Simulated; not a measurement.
The calculation's input:

```
crystal:
  periodic: [false, false, false]
  atoms:
    - {symbol: C, position_ang: [0.758873, 2.393478, -0.295921]}
    - {symbol: C, position_ang: [1.975961, 2.130588, 0.212812]}
    - {symbol: Al, position_ang: [2.248798, 0.757295, 1.588936]}
    - {symbol: Zn, position_ang: [3.090179, -1.102126, -0.031611]}
    - {symbol: H, position_ang: [0.956422, -0.050306, 2.071609]}
    - {symbol: H, position_ang: [3.578680, 0.755479, 2.475653]}
    - {symbol: H, position_ang: [-0.123858, 1.826820, 0.002264]}
    - {symbol: H, position_ang: [0.574662, 3.184159, -1.026125]}
    - {symbol: H, position_ang: [2.798092, 2.754226, -0.150570]}
basis:
  gaussian:
    orbitals: def2-TZVPD
total_charge: 0
hamiltonian:
  xc: {name: PBE0}
output: {forces: true, orbitals: {seedname: orbitals}}
```

Command:

```sh
dft run input.yaml --threads 1 --pin off --max-ram 2610MiB --events-out events.jsonl --progress --plain --runs-dir runs
```

Geometry: B3LYP/6-31G*.

Method: isolated molecule in a Gaussian basis; Kohn-Sham density functional theory, functional PBE0.

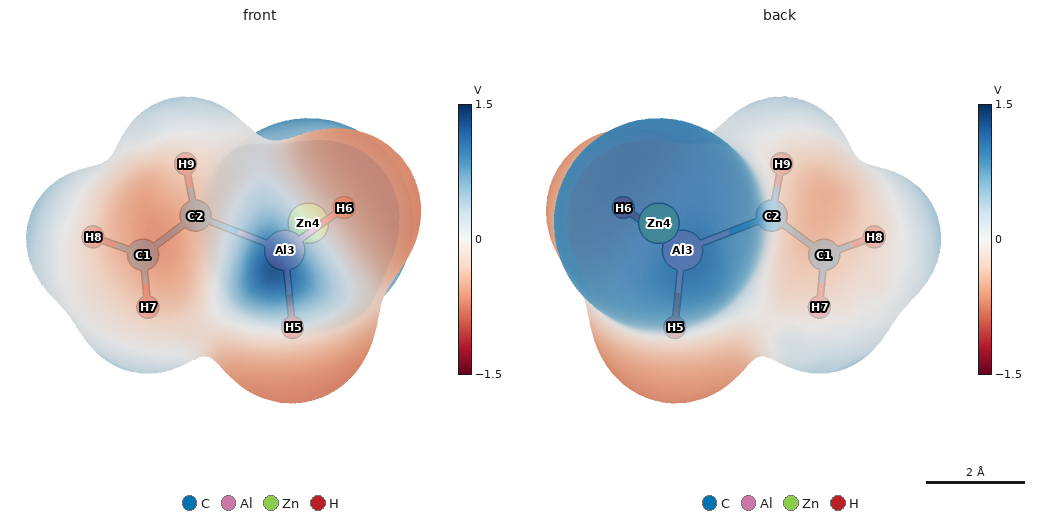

C2H5AlZn. The molecular electrostatic potential painted on the density surface at 0.001 e/bohr³, seen from the front and from behind; the colour scale runs from red (negative) to blue (positive).

Question: Which sites attract a positive test charge, and which a negative one?

Answer: A positive charge is drawn to the negative regions and a negative charge to the positive ones. The most negative region (about −0.7 V) lies over C1, C2, H5 and H6, the most positive (about +1.2 V) over Al3.

The run behind this (9 atoms in its input) needed 17 s of wall time on one thread of Arm Neoverse V1. The host was shared, so the time is rough. The program was a development build.
